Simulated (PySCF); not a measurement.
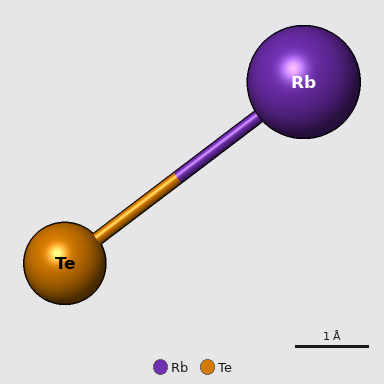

A diatomic species, drawn at its SCS-MP2/3-21G (UHF) bond length. State: charge +1, triplet. Singly occupied orbitals: π↑↑. Program: PySCF 2.14.0; non-relativistic.

Give the equilibrium distance, the harmonic wavenumber and the dissociation energy to ground-configuration atoms with BP86/3-21G (UKS); CCSD(T)/3-21G (UHF); CCSD/3-21G (UHF); HF/3-21G (UHF); LC-wPBE/3-21G (UKS); MP2/3-21G (UHF); PBE0/3-21G (UKS); PBEsol/3-21G (UKS); SCS-MP2/3-21G (UHF).

The species is RbTe(+).

| level | r_e (Å) | ω_e (cm⁻¹) | D_e (eV) |
| --- | --- | --- | --- |
| BP86/3-21G (UKS) | 4.100 | 51 | 0.31 |
| CCSD(T)/3-21G (UHF) | 4.195 | 52 | 0.31 |
| CCSD/3-21G (UHF) | 4.195 | 51 | 0.31 |
| HF/3-21G (UHF) | 4.187 | 50 | 0.28 |
| LC-wPBE/3-21G (UKS) | 4.058 | 52 | 0.29 |
| MP2/3-21G (UHF) | 4.190 | 51 | 0.30 |
| PBE0/3-21G (UKS) | 4.050 | 54 | 0.33 |
| PBEsol/3-21G (UKS) | 4.014 | 56 | 0.36 |
| SCS-MP2/3-21G (UHF) | 4.192 | 51 | 0.30 |
